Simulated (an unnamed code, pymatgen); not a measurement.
# Powder pattern of BaTiBH

Space group P3m1 (no. 156), a = 3.7078 Å, c = 6.1863 Å.

```
site  atom    x    y       z
  1a    Ba    0    0  0.1269
  1b    Ti  1/3  2/3  0.5769
  1c     B  2/3  1/3  0.4668
  1c     H  2/3  1/3  0.6818
```

The structure is made up (other elements in a known structure type) and was relaxed with DFT (PBE) in that symmetry; it need not be stable.

Give the powder pattern for Cu Kα1 X-rays, λ = 1.54056 Å, 2θ from 10° to 60° (lines of intensity 1 or more; no thermal factor).

| 2θ (°) | d (Å) | I | hkl |
| --- | --- | --- | --- |
| 14.305 | 6.1863 | 26.5 | 001 |
| 27.759 | 3.2111 | 30.2 | 100 |
| 28.840 | 3.0932 | 23.5 | 002 |
| 31.361 | 2.8500 | 100.0 | 101 |
| 40.458 | 2.2277 | 28.0 | 102 |
| 43.868 | 2.0621 | 3.4 | 003 |
| 49.100 | 1.8539 | 18.4 | 110 |
| 51.411 | 1.7759 | 7.0 | 111 |
| 52.710 | 1.7351 | 19.3 | 013 |
| 57.340 | 1.6055 | 4.1 | 200 |
| 57.947 | 1.5902 | 18.6 | 112 |
| 59.427 | 1.5540 | 15.3 | 201 |
| 59.743 | 1.5466 | 2.1 | 004 |

The strongest lines are 101 at 31.36°, 100 at 27.76° and 102 at 40.46°. Calculated with pymatgen: kinematic powder X-ray diffraction, neutral independent atoms without anomalous dispersion, Lorentz-polarisation factor of an unpolarised beam without monochromator. In this Laue class inequivalent planes fall at the same angle; a line is named by one strong member, which may differ between radiations.

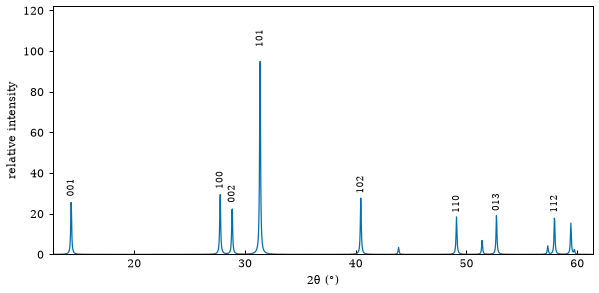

The lines, drawn with a common width; the strongest carry their indices.

Q: Which lines appear with neutrons of λ = 1.225 Å (absorption by B left out) between 0° and 45°, and how strong are they (lines of intensity 0.1 or more; no thermal factor)?

```
2θ (°)   d (Å)      I  hkl
11.364  6.1863   82.3  001
21.993  3.2111   35.8  100
22.842  3.0932    7.0  002
24.821  2.8500   56.7  101
31.918  2.2277  100.0  012
34.558  2.0621   18.9  003
38.584  1.8539    2.3  110
40.351  1.7759   43.1  111
41.342  1.7351   21.4  103
44.852  1.6055    9.5  200
```

The strongest lines are 012 at 31.92°, 001 at 11.36° and 101 at 24.82°. Calculated with pymatgen: kinematic powder neutron diffraction, constant wavelength, bound coherent scattering lengths of natural elements, Lorentz factor 1/(sin² θ cos θ), nuclear scattering alone. In this Laue class inequivalent planes fall at the same angle; a line is named by one strong member, which may differ between radiations.

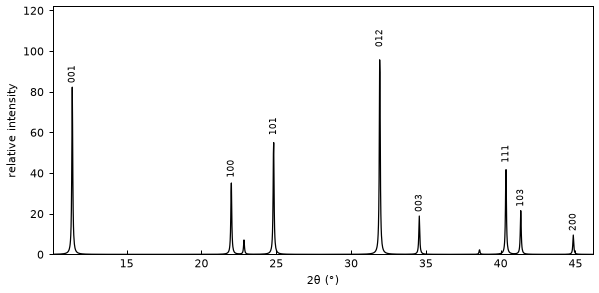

The lines, drawn with a common width; the strongest carry their indices.

Scattering powers: Ba Z = 56, b = 5.07 fm, Ti Z = 22, b = -3.438 fm, B Z = 5, b = 5.3 fm and H Z = 1, b = -3.739 fm. Ti and H scatter neutrons with a negative length.

Natural B absorbs thermal neutrons strongly, which the calculation leaves out; a real measurement needs a thin or isotope-enriched sample.

Natural hydrogen adds a large incoherent background, which is why such samples are usually deuterated.

Run times and hardware (BaTiBH), all on 4 threads of Arm Neoverse V1, shared host:

| program | run | level | atoms | k-mesh | cutoff | wall time |
| --- | --- | --- | --- | --- | --- | --- |
| pymatgen | X-ray powder pattern | – | – | – | – | 1.6 s |
| pymatgen | neutron powder pattern | – | – | – | – | 1.4 s |
| unnamed code | cell relaxation | PBE | 4 | 7×7×6 | 420 eV | 30 s |

[Logs are printed without paths, hosts, clocks, repeated set-up lines and the standing remarks that a program may print on its own settings, such as how far it seeks lower states.]

[A formula made up here can match a known compound.]
